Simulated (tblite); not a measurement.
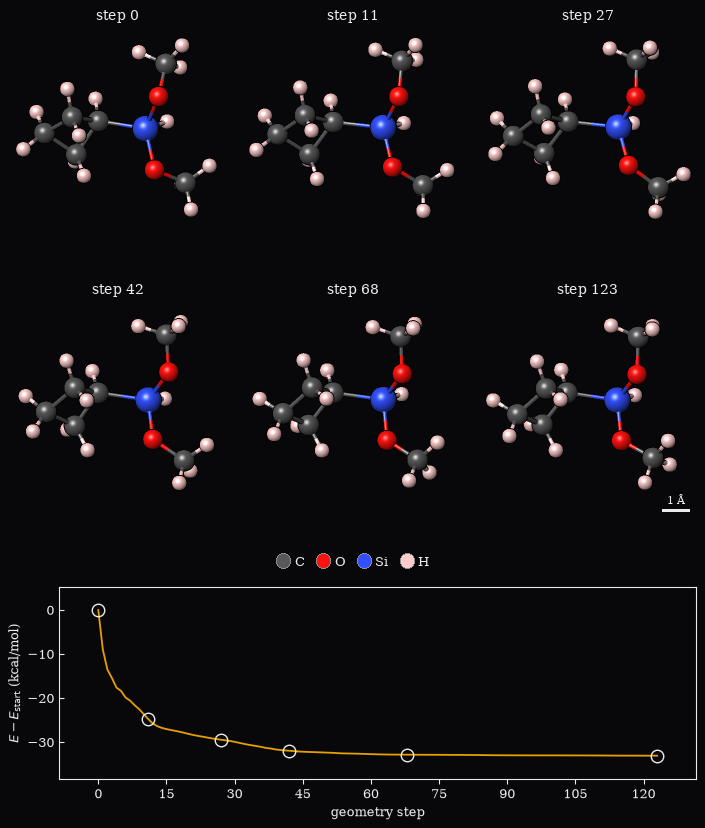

Frames of a relaxation of C$_{6}$H$_{14}$O$_{2}$Si, marked on the history of the run. A ball-and-stick model, seen at a tilt.

Level of theory: GFN2-xTB geometry optimisation, gas phase (tblite). 

**Describe the path.**

The atom that moves furthest after the best rigid fit is an H atom (1.01 Å). Largest moves by element: H 1.01 Å, O 0.72 Å, Si 0.58 Å, C 0.44 Å. Among the contacts that change: O–Si 1.736 → 1.631 Å, O–Si 1.707 → 1.616 Å, C–Si 1.828 → 1.894 Å, C–H 1.122 → 1.091 Å. Among the angles between lasting bonds that change: C–O–Si 107.2° → 127.9°, Si–O–C 110.3° → 128.7°, O–Si–C 114.6° → 104.6°. Among other motions, torsion angles change about O–Si by about 55°, O–Si by about 25°, C–C by about 25°. The energy falls by 33.0 kcal/mol in 123 geometry steps. The run took 1.2 s on 1 thread of Arm Neoverse V1, with other jobs on the host. From step 0 to 11: H atoms move most (0.29 Å), energy −24.8 kcal/mol. From step 11 to 27: an H atom moves most (0.37 Å), energy −4.67 kcal/mol. From step 27 to 42: an H atom moves most (0.38 Å), energy −2.50 kcal/mol. From step 42 to 68: an H atom moves most (0.28 Å), energy −0.89 kcal/mol. From step 68 to 123: an H atom moves most (0.36 Å), energy −0.23 kcal/mol.

```json
{"step": "0", "E − E(0), kcal/mol": "0.00"}
{"step": "1", "E − E(0), kcal/mol": "-8.97"}
{"step": "2", "E − E(0), kcal/mol": "-13.50"}
{"step": "3", "E − E(0), kcal/mol": "-15.42"}
{"step": "4", "E − E(0), kcal/mol": "-17.60"}
{"step": "5", "E − E(0), kcal/mol": "-18.35"}
{"step": "6", "E − E(0), kcal/mol": "-19.85"}
{"step": "7", "E − E(0), kcal/mol": "-20.56"}
{"step": "8", "E − E(0), kcal/mol": "-21.60"}
{"step": "9", "E − E(0), kcal/mol": "-22.50"}
{"step": "10", "E − E(0), kcal/mol": "-23.62"}
{"step": "16", "E − E(0), kcal/mol": "-27.23"}
{"step": "22", "E − E(0), kcal/mol": "-28.57"}
{"step": "28", "E − E(0), kcal/mol": "-29.56"}
{"step": "34", "E − E(0), kcal/mol": "-30.73"}
{"step": "40", "E − E(0), kcal/mol": "-31.75"}
{"step": "46", "E − E(0), kcal/mol": "-32.19"}
{"step": "52", "E − E(0), kcal/mol": "-32.43"}
{"step": "58", "E − E(0), kcal/mol": "-32.63"}
{"step": "64", "E − E(0), kcal/mol": "-32.79"}
{"step": "69", "E − E(0), kcal/mol": "-32.83"}
{"step": "75", "E − E(0), kcal/mol": "-32.85"}
{"step": "81", "E − E(0), kcal/mol": "-32.88"}
{"step": "87", "E − E(0), kcal/mol": "-32.94"}
{"step": "93", "E − E(0), kcal/mol": "-32.97"}
{"step": "99", "E − E(0), kcal/mol": "-32.98"}
{"step": "105", "E − E(0), kcal/mol": "-32.99"}
{"step": "111", "E − E(0), kcal/mol": "-33.01"}
{"step": "117", "E − E(0), kcal/mol": "-33.04"}
{"step": "123", "E − E(0), kcal/mol": "-33.04"}
```
